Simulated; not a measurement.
# Quasiparticle gap of MoTe2/MoTe2/MoTe2 (multilayer of trigonal-prismatic sheets), part 2 of 3

Aim: the quasiparticle gap of MoTe2/MoTe2/MoTe2 (multilayer of trigonal-prismatic sheets), starting from PBEsol.

PBEsol, then G0W0 on it, plane waves, PAW. Known limits of the many-body steps: finite bands, screening cutoff and k mesh; no spin-orbit coupling in G0W0; screening cutoff under 40 eV in some runs.

So far. Step 2 (Relaxation): The program's warnings for this run: band table not solved further; xc potential rough in thin density.

## 3. Bands along the symmetry lines

Levels along a band path and on the mesh show where this functional puts the band edges.

This step: DFT, PBEsol, plane waves, PAW.

The cell differs from the one that the last finished run ended in (c 62.100 → 57.100 Å).

Contents of input.yaml:

```yaml
crystal:
  lattice:
    - [3.4374752561, 0.0, 0.0]
    - [-1.7187376281, 2.9769408967, 0.0]
    - [0.0, 0.0, 57.1]
  atoms:
    - { symbol: Mo, position: [0.3333333333, 0.6666666667, 0.3832689215] }
    - { symbol: Te, position: [0.6666666667, 0.3333333333, 0.4151172609] }
    - { symbol: Te, position: [0.6666666667, 0.3333333333, 0.3514869181] }
    - { symbol: Mo, position: [0.6666666667, 0.3333333333, 0.5] }
    - { symbol: Te, position: [0.3333333333, 0.6666666667, 0.5317733712] }
    - { symbol: Te, position: [0.3333333333, 0.6666666667, 0.4682266288] }
    - { symbol: Mo, position: [0.3333333333, 0.6666666667, 0.6167310785] }
    - { symbol: Te, position: [0.6666666667, 0.3333333333, 0.6485130819] }
    - { symbol: Te, position: [0.6666666667, 0.3333333333, 0.5848827391] }
  periodic: [true, true, false]
kpoints:
  mp_grid: { grid: [6, 6, 1] }
  band_path:
    path:
      - [0, 0, 0]
      - [0.5, 0, 0]
      - [0.3333333333333, 0.3333333333333, 0]
      - [0, 0, 0]
    npoints: 10
hamiltonian:
  xc: pbesol
scf:
  occupations: { method: fermi_dirac, width: 0.02 }
  n_extra_bands: 7
output:
  eigenvalues: true
  forces: true
  stress: true
  write_density: true
  write_potential: true
  elf: true
  volumetric_format: npy
```

Command:

```
> dft run input.yaml --threads 3 --pin off --max-ram 92160MiB --backend cuda --events-out ev --progress --plain --runs-dir out --devices 1 --max-vram 13GiB
```

Numbers of over 12 decimals in the logs are rounded to 6 here.

The log of the run:

```text
[...]
GPUs: using 1 of 1 available (devices: 1).
[...]
GPU FFT provider: cuFFT
GPU libraries: cuBLAS 13.8.2, cuFFT 12.4.0, cuSOLVER 12.3.4
Crystal: 9 atoms, lattice volume = 584.313 Å³
Basis set: ecut = 420 eV, 11351 PW (Γ), exchange–correlation on 48×48×768 points (8 copies of the dense FFT grid, shifted against one another)
Bands: 76, of which v1, the nominal top of the filled ones, is band 69 counted from 1 (68 counted from 0)
Symmetry: 12 space group operations
[...]
k-points: 7 of 36 (time reversal used)
[...]
GPU buffer pool allocated for 221184 grid points (all kernels)
[...]
SCF iter   1: F=—  HF=-56103.866554 eV  |F-HF|=—  |Δ(HF+E_count)|=         —  Δρ=3.73e-3  dr2=1.71e-1  ethr=1.77e-3  ⟨swp⟩=11.7  Hψ=3114  notcnv=0
[...]
SCF iter  10: F=-56103.854910 eV  HF=-56103.854910 eV  |F-HF|=2.31e-8  |Δ(HF+E_count)|=   1.21e-7  Δρ=1.45e-6  dr2=3.05e-8  ethr=7.25e-11  ⟨swp⟩=25.6  Hψ=6125  notcnv=0
SCF 1 converged in 10 iterations: F = -56103.854910 eV  dr2 = 3.05e-8
[...]
NSCF: frozen V_eff on 31 k-points
[...]
SCF converged after 10 iterations
Free energy (F): -56103.854910 eV
[...]
Internal energy: -56103.854910 eV  (E = F + TS)
E sigma→0 (E₀):  -56103.854910 eV
Fermi energy:    -4.254376 eV
[...]
--- Forces (eV/Å), atoms counted from 1 ---
  atom   1  Mo     0.00000000    -0.00000000    -0.08983025
  atom   2  Te    -0.00000000     0.00000000    -0.04542590
  atom   3  Te     0.00000000     0.00000000    -0.11925093
  atom   4  Mo     0.00000000     0.00000000     0.00000000
  atom   5  Te     0.00000000    -0.00000000    -0.00873451
  atom   6  Te     0.00000000    -0.00000000     0.00873451
  atom   7  Mo     0.00000000    -0.00000000     0.08983025
  atom   8  Te     0.00000000     0.00000000     0.11925093
  atom   9  Te    -0.00000000     0.00000000     0.04542590
  max |Σ_I F_I| component: 3.24e-17 eV/Å
--- 2D stress c σ (N/m, compression-positive) ---
        7.268877       0.000000       0.000000
        0.000000       7.268877       0.000000
        0.000000       0.000000       0.000000
  P = ½ c Tr σ = 7.2689 N/m
--- Band table (eV; the first three rows and the last of 7) ---
  k-point 0: bands = [... 65 lower, -5.6292, -5.6292, -4.5810, -4.5786, -1.6277 (-1.6277°), -1.6277 (-1.6277°), -1.5624, -1.5624, ... 3 higher]
  k-point 1: bands = [... 65 lower, -5.6734, -5.6705, -5.1186, -4.9525, -2.7746, -2.6994, -2.5626, -2.4590, ... 3 higher]
  k-point 2: bands = [... 65 lower, -5.8669, -5.4908, -5.3667, -5.2872, -3.5182, -3.3235, -3.1230, -3.0439, ... 3 higher]
  k-point 6: bands = [... 65 lower, -6.6085, -5.0937, -4.9474, -4.7794, -3.6869, -3.5529, -3.5521, -3.5396, ... 3 higher]
  ° read free of the cell's end (the report's vacuum.weakly_bound_levels)
```

Wall time 8.1 s (1 × NVIDIA H100 80GB HBM3 (shared by 6 runs) with 3 threads of AMD EPYC 7R13 (Zen 3), shared host); peak memory 1.2 GiB.

Numbers from this step:

| Property | Result |
| --- | --- |
| filled bands | 69 |
| gap | 0.5305 eV |
| valence top at | k = (0.033, 0.033, 0.000) |
| conduction bottom at | k = (0.200, 0.200, 0.000) |
| least direct gap | 1.092 eV |
| cell height | 57.10 Å |
| thickness between outer atoms | 16.96 Å |
| ionisation potential (top face) | 4.555 eV |
| electron affinity (top face) | 4.024 eV |

Over mesh and path the gap is 0.530 eV, from k = (0.033, 0.033, 0.000) to k = (0.200, 0.200, 0.000). The least direct gap found is 1.092 eV, at k = (0.333, 0.333, 0.000). The program's warnings for this run: xc potential rough in thin density.

Electronic bands along the path, in eV, zero at the top of the highest nominally filled band:

| point | band 66 | band 67 | band 68 | band 69 | band 70 | band 71 | band 72 | band 73 |
| --- | --- | --- | --- | --- | --- | --- | --- | --- |
| Γ | -1.07 | -1.07 | -0.03 | -0.02 | 2.93 | 2.93 | 2.99 | 2.99 |
| M | -1.19 | -0.67 | -0.44 | -0.26 | 1.29 | 1.33 | 1.36 | 1.40 |
| K | -2.05 | -0.54 | -0.39 | -0.22 | 0.87 | 1.00 | 1.00 | 1.02 |
| Γ | -1.07 | -1.07 | -0.03 | -0.02 | 2.93 | 2.93 | 2.99 | 2.99 |

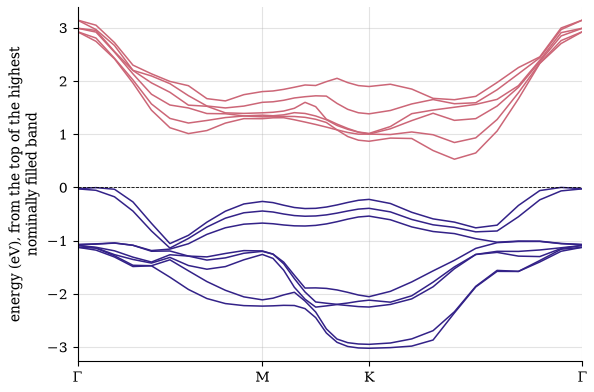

Electronic bands along the path; lines of filled and empty bands in two colours.

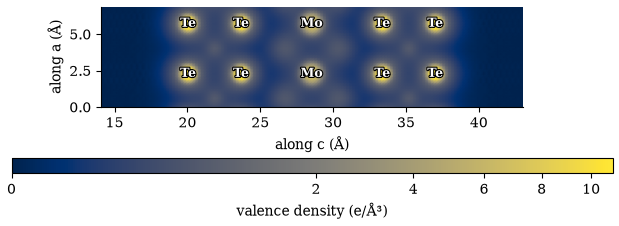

Valence density in the ca plane at fractional y = 0.333, with atoms of Te and Mo within 0.2 Å of it. It is the smooth field of the valence electrons, not physical close to the nuclei. The colour scale is stretched toward low values. The far vacuum is left out of the map.

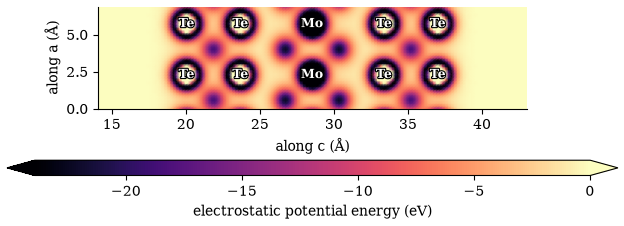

Electrostatic potential energy in the ca plane at fractional y = 0.333, with atoms of Te and Mo within 0.2 Å of it. With pseudopotentials it is smooth inside the atoms' cores, unlike the true potential. The far vacuum is left out of the map.

## 4. G0W0 on the 9×9×1 mesh

G0W0 replaces the xc potential by a self-energy built once from the orbitals of the start. Levels are corrected in the window of bands that the input names, at points of the mesh.

This step: G0W0 on PBEsol, plane waves, PAW.

input.yaml, the sections that differ from step 3:

```yaml
kpoints:
  mp_grid: { grid: [9, 9, 1] }
scf:
  occupations: { method: fixed }
  convergence: { dr2_threshold: 1.0e-10 }
gw:
  n_empty_bands: 777
  ecut_chi: 70.0
  qp_bands: [v3, c3]
  qp_kpoints: band_edges
  screening: { model: contour_deformation }
# crystal, hamiltonian: as in step 3
# output: removed
```

The log of the run:

```text
GPUs: using 1 of 1 available (devices: 1).
[...]
GPU FFT provider: cuFFT
GPU libraries: cuBLAS 13.8.2, cuFFT 12.4.0, cuSOLVER 12.3.4
Crystal: 9 atoms, lattice volume = 584.313 Å³
Basis set: ecut = 420 eV, 11351 PW (Γ)
Bands: 83, of which v1, the nominal top of the filled ones, is band 69 counted from 1 (68 counted from 0)
Symmetry: 12 space group operations
[...]
k-points: 12 of 81 (time reversal used)
[...]
GPU buffer pool allocated for 221184 grid points (all kernels)
[...]
SCF iter   1: F=—  HF=-56103.864624 eV  |F-HF|=—  |Δ(HF+E_count)|=         —  Δρ=3.74e-3  dr2=1.72e-1  ethr=1.77e-3  ⟨swp⟩=7.6  Hψ=4573  notcnv=0  defer=136
[...]
SCF iter  15: F=-56103.854202 eV  HF=-56103.854202 eV  |F-HF|=1.27e-9  |Δ(HF+E_count)|=  9.24e-10  Δρ=3.40e-8  dr2=2.80e-11  ethr=1.00e-12  ⟨swp⟩=23.0  Hψ=6661  notcnv=0
SCF 1 converged in 15 iterations: F = -56103.854202 eV  dr2 = 2.80e-11
[...]
the band table was solved once the SCF had ended and its energy, with any forces and stress, was formed, with the checks that follow a solve (5356 applications of the Hamiltonian). They found nothing against the state; the energy, forces and stress were not computed again (output.eigenvalues in the input reference)
[...]
WARN: eigensolver did not converge (k=9): 2 band(s) unlocked after 6 eigensolves, warm-restarted (20 sweeps on the last) at ethr=1.34e-11 eV (storage-precision floor; scheduled 1.00e-12 eV) (lowest unlocked band 849, counted from 0; max residual 1.23e-3 eV among the unlocked bands, 1.23e-3 eV over every band; other slots of this pass that fall short are told together in one closing line; warning suppressed until the next SCF loop or pass starts)
G₀W₀ screening: q 1/12
[... further progress lines ...]
[...]
SCF converged after 15 iterations
Free energy (F): -56103.854202 eV
[...]
Internal energy: -56103.854202 eV  (E = F + TS)
E sigma→0 (E₀):  -56103.854202 eV
Fermi energy:    -4.579284 eV
[...]
--- Band table (eV; the first three rows and the last of 12) ---
  k-point 0: bands = [... 65 lower, -5.6300, -5.6300, -4.5816, -4.5793, -1.6292 (-1.6292°), -1.6292 (-1.6292°), -1.5632 (-1.5632°), -1.5632 (-1.5632°), ... 10 higher]
  k-point 1: bands = [... 65 lower, -5.6035, -5.6013, -4.7776, -4.6218, -2.2117, -2.1970, -2.1207, -2.1184, ... 10 higher]
  k-point 2: bands = [... 65 lower, -5.8202, -5.7947, -5.5344, -5.4119, -3.2781, -3.1321, -2.9165, -2.6207, ... 10 higher]
  k-point 11: bands = [... 65 lower, -6.6090, -5.0973, -4.9498, -4.7826, -3.6881, -3.5549, -3.5523, -3.5398, ... 10 higher]
  ° read free of the cell's end (the report's vacuum.weakly_bound_levels)
--- G₀W₀: contour deformation, 7 samples at zero and on the imaginary axis and 2 off it, 81 q-points, 777 empty bands' worth ---
  eigenvalues of the whole cell's RPA ε∞ on this k-mesh (on a slab, of 1 + 4πα/V) = 1.3253, 7.9074, 7.9074; static W/v taken at q = 0 is 0.247052
  band pass: the eigensolver left bands unlocked in 1 slot; of largest residual, k=9: 1 band unlocked, the lowest band 850 (counted from 1), max residual 1.87e-4 eV over all its bands; `*` marks the rows of those k-points, and any row can be off: every row's sums read bands of every k-point
  gw.qp_kpoints: band_edges: 11 of 12 stored k-points solved, in 1 pass; an edge of the gap read off the rows below is read off those points alone
    valence top: of the k-points left out ik 2 came nearest to being solved in a further pass, in band 69 (counted from 1, as in the quasiparticle table): it holds the edge there only if its correction is more favourable than any solved in that band by at least 0.773 eV; those differ by 0.280 eV
    conduction bottom: of the k-points left out ik 2 came nearest to being solved in a further pass, in band 70 (counted from 1, as in the quasiparticle table): it holds the edge there only if its correction is more favourable than any solved in that band by at least 0.600 eV; those differ by 0.217 eV
    ik  band        ε_KS         Σx   Σc(E_QP)       V_xc       Z   E_QP_lin       E_QP  E_QP is
     0    67     -5.6300   -19.9598     0.9990   -19.2585  0.7233    -5.3342    -5.3323  root
     0    68     -4.5816   -17.4112     0.6570   -16.8230  0.7490    -4.5129    -4.5128  root
     0    69     -4.5793   -18.4991     0.3908   -18.3335  0.7343    -4.3549    -4.3541  root
     0    70     -1.6292   -12.7180    -3.8662   -17.0530  0.7274    -1.1538    -1.1605  root
     0    71     -1.6292   -12.7180    -3.8662   -17.0530  0.7274    -1.1538    -1.1605  root
     0    72     -1.5632   -12.7126    -3.9115   -17.0827  0.7215    -1.0978    -1.1046  root
     1    67     -5.6013   -17.9693     1.1026   -16.9510  0.7268    -5.5171    -5.5169  root
     1    68     -4.7776   -18.2930     0.5544   -17.9243  0.7366    -4.5926    -4.5920  root
     1    69     -4.6218   -17.1605     0.7425   -16.4455  0.7546    -4.5943    -4.5943  root
     1    70     -2.2117   -12.9950    -3.8663   -17.3564  0.7242    -1.7088    -1.7166  root
     1    71     -2.1970   -13.0587    -3.8369   -17.4293  0.7340    -1.6541    -1.6632  root
     1    72     -2.1207   -12.6868    -3.8922   -17.0677  0.7152    -1.6232    -1.6321  root
     3    67     -5.4931   -17.8859     1.1624   -16.8009  0.7311    -5.4158    -5.4155  root
     3    68     -5.3679   -18.1292     1.0692   -17.1623  0.7273    -5.2659    -5.2656  root
     3    69     -5.2894   -18.3028     0.9815   -17.4584  0.7296    -5.1527    -5.1522  root
     3    70     -3.5199   -14.1387    -3.7696   -18.4879  0.7215    -2.9297    -2.9403  root
     3    71     -3.3244   -13.9385    -3.8735   -18.3903  0.7168    -2.7340    -2.7461  root
     3    72     -3.1261   -14.5491    -3.6931   -18.8046  0.7177    -2.5530    -2.5638  root
     4    67     -5.2519   -16.6661     1.0742   -15.5516  0.7489    -5.2923    -5.2922  root
     4    68     -5.0396   -16.9197     0.9673   -15.9391  0.7462    -5.0529    -5.0529  root
     4    69     -4.8778   -17.1603     0.8594   -16.3295  0.7496    -4.8491    -4.8491  root
     4    70     -3.2653   -16.0733    -3.9577   -20.7166  0.7033    -2.5627    -2.5796  root
     4    71     -3.2233   -14.5935    -4.1256   -19.3407  0.7090    -2.5866    -2.6017  root
     4    72     -3.2107   -15.9182    -3.9597   -20.5575  0.7006    -2.5133    -2.5311  root
     5    67     -5.5732   -17.6031     1.1628   -16.4710  0.7290    -5.5426    -5.5425  root
     5    68     -5.2208   -18.1128     0.8543   -17.4003  0.7322    -5.0795    -5.0789  root
     5    69     -5.0191   -17.0625     0.9198   -16.1471  0.7518    -5.0148    -5.0147  root
     5    70     -3.1097   -13.0879    -3.5352   -17.1035  0.7337    -2.6216    -2.6293  root
     5    71     -2.9597   -13.1469    -3.6334   -17.2926  0.7297    -2.4382    -2.4474  root
     5    72     -2.8076   -13.2075    -3.7367   -17.4927  0.7282    -2.2485    -2.2592  root
     6    67     -5.5216   -18.7468     1.0866   -17.8586  0.7139    -5.3244    -5.3233  root
     6    68     -5.4053   -18.7975     1.0306   -17.9579  0.7154    -5.2151    -5.2143  root
     6    69     -5.3395   -18.8515     0.9742   -18.0835  0.7197    -5.1342    -5.1332  root
     6    70     -3.8317   -13.5447    -3.2978   -17.3500  0.7349    -3.3180    -3.3242  root
     6    71     -3.5558   -13.5081    -3.4564   -17.4945  0.7303    -3.0178    -3.0258  root
     6    72     -3.2204   -13.5130    -3.6946   -17.7450  0.7255    -2.6736    -2.6831  root
     7    67     -5.3310   -17.5596     0.8876   -16.7941  0.7266    -5.2093    -5.2089  root
     7    68     -5.2019   -17.7210     0.8602   -16.9794  0.7253    -5.0838    -5.0834  root
     7    69     -5.0971   -17.8325     0.8160   -17.1479  0.7312    -4.9662    -4.9658  root
     7    70     -3.6883   -14.3597    -3.5677   -18.5067  0.7237    -3.0997    -3.1090  root
[...]
9    67     -5.3998   -18.2032     0.8620   -17.5474  0.7147    -5.1946    -5.1935  root *
     9    68     -5.2769   -18.3104     0.8191   -17.6899  0.7142    -5.0793    -5.0783  root *
     9    69     -5.1712   -18.3959     0.7717   -17.8324  0.7199    -4.9640    -4.9630  root *
     9    70     -3.9378   -13.9023    -3.2898   -17.7203  0.7321    -3.4032    -3.4097  root *
     9    71     -3.6248   -13.8090    -3.4423   -17.7945  0.7300    -3.0737    -3.0817  root *
     9    72     -3.1699   -13.6838    -3.7209   -17.9556  0.7227    -2.6083    -2.6191  root *
    10    67     -5.2644   -17.4839     0.6511   -17.0159  0.7188    -5.0821    -5.0813  root
    10    68     -5.1098   -17.7779     0.5624   -17.4155  0.7163    -4.9107    -4.9098  root
    10    69     -4.9691   -18.0705     0.4618   -17.8454  0.7199    -4.7334    -4.7324  root
    10    70     -3.5369   -14.8688    -3.7169   -19.1899  0.7171    -2.9212    -2.9328  root
    10    71     -3.4354   -13.5416    -3.5985   -17.6845  0.7329    -2.8824    -2.8911  root
    10    72     -3.3005   -14.4791    -3.8452   -18.9271  0.7153    -2.6853    -2.6977  root
    11    67     -5.0973   -17.5778     0.4732   -17.3217  0.7184    -4.8811    -4.8802  root
    11    68     -4.9498   -17.8139     0.3603   -17.6873  0.7157    -4.7170    -4.7160  root
    11    69     -4.7826   -18.2280     0.2430   -18.2694  0.7177    -4.4995    -4.4982  root
    11    70     -3.6881   -12.8764    -3.4007   -16.7842  0.7434    -3.1750    -3.1810  root
    11    71     -3.5549   -15.4348    -3.8059   -19.8781  0.7148    -2.9049    -2.9177  root
    11    72     -3.5523   -15.3841    -3.8284   -19.8574  0.7085    -2.8936    -2.9074  root
```

Elapsed: 4.6 min, on 1 × NVIDIA H100 80GB HBM3 (shared by 6 runs) with 3 threads; peak memory 4.9 GiB; 8.1 min of CPU time.

Numbers from this step:

- bands summed: 846
- plane waves in the screening matrix: 803
- q-points in the mesh: 81
- G0W0 gap over the corrected points: 0.9444 eV
- k of the valence top: 0, 0, 0
- k of the conduction bottom: 0.2222, 0.2222, 0
- starting gap on the mesh: 0.6415 eV
- Z at the valence top: 0.7343
- Z at the conduction bottom: 0.7321
- least direct G0W0 gap over the corrected points: 1.317 eV

Over 11 of 12 irreducible mesh points the G0W0 gap is 0.944 eV, from k = Γ to k = (0.222, 0.222, 0.000). The PBEsol gap of this run on the mesh is 0.641 eV. The two states that bound the G0W0 gap lie that far apart at the start, so the correction of the gap is 0.944 − 0.641 = +0.303 eV. The start of this run differs from the step before in mesh (6×6×1 and 9×9×1). The program's warnings for this run: eigensolver not converged.

Labels follow the order of the start: v1 is the top filled band, c1 the lowest empty one; levels that stay degenerate share a row, the window can cut a multiplet, doubted levels are not marked in this list, bands outside the window were not corrected, and the list may be a part of the corrected levels. The levels before and after the correction (eV, zero at the valence-band top of each column):

|  | conduction bottom | valence top |
| --- | --- | --- |
| Kohn-Sham | 0.64 | 0.00 |
| G0W0 | 0.94 | 0.00 |

|  | level | occupation | energy (eV) |
| --- | --- | --- | --- |
| Kohn-Sham | Γ v3 | 2 | -1.051 |
| Kohn-Sham | Γ v2 | 2 | -0.002 |
| Kohn-Sham | Γ v1 | 2 | 0.000 |
| Kohn-Sham | Γ c1-c2 | 0 | 2.950 |
| Kohn-Sham | Γ c3 | 0 | 3.016 |
| Kohn-Sham | (0.222 0.222 0) v3 | 2 | -0.821 |
| Kohn-Sham | (0.222 0.222 0) v2 | 2 | -0.698 |
| Kohn-Sham | (0.222 0.222 0) v1 | 2 | -0.592 |
| Kohn-Sham | (0.222 0.222 0) c1 | 0 | 0.641 |
| Kohn-Sham | (0.222 0.222 0) c2 | 0 | 0.954 |
| Kohn-Sham | (0.222 0.222 0) c3 | 0 | 1.409 |
| G0W0 | Γ v3 | 2 | -0.978 |
| G0W0 | Γ v2 | 2 | -0.159 |
| G0W0 | Γ v1 | 2 | 0.000 |
| G0W0 | Γ c1-c2 | 0 | 3.194 |
| G0W0 | Γ c3 | 0 | 3.249 |
| G0W0 | (0.222 0.222 0) v3 | 2 | -0.839 |
| G0W0 | (0.222 0.222 0) v2 | 2 | -0.724 |
| G0W0 | (0.222 0.222 0) v1 | 2 | -0.609 |
| G0W0 | (0.222 0.222 0) c1 | 0 | 0.944 |
| G0W0 | (0.222 0.222 0) c2 | 0 | 1.272 |
| G0W0 | (0.222 0.222 0) c3 | 0 | 1.735 |

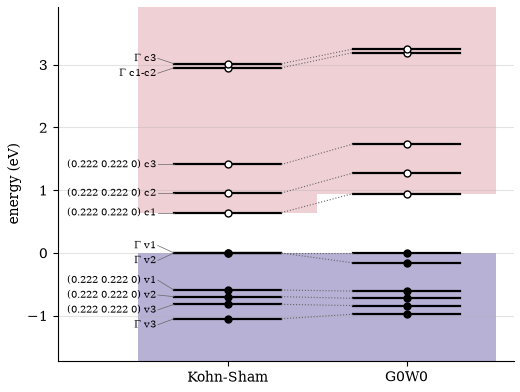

Levels before and after the correction. Shaded: valence and conduction bands. Filled marks are occupied levels, open marks empty ones.

The parts of the quasiparticle energy for the two states that bound the G0W0 gap, in eV on the run's own scale (QP = start + Σx + Σc − Vxc, with Σc at the quasiparticle energy):

| edge | k | band | start | Σx | Σc | Vxc | Z | QP |
| --- | --- | --- | --- | --- | --- | --- | --- | --- |
| valence top | Γ | 69 | −4.579 | −18.499 | 0.391 | −18.334 | 0.734 | −4.354 |
| conduction bottom | (0.222, 0.222, 0.000) | 70 | −3.938 | −13.902 | −3.290 | −17.720 | 0.732 | −3.410 |

(Continued in part 3 of 3.)

[Paths, hosts, dates, memory and timing lines, banners, echoed tables and standing remarks are left out of the program output.]

[Logs are printed without paths, hosts, clocks, repeated set-up lines and the standing remarks that a program may print on its own settings, such as how far it seeks lower states.]

[Runs of the session that timed out or met a known fault of the program may be left out.]

[Cells called generated may have been cut or substituted from an entry of the Crystallography Open Database or the Materials Project.]

[Hosts, paths, dates, database ids (printed as entryN), source tags and the programs' standing remarks are cut or masked in the printed files.]
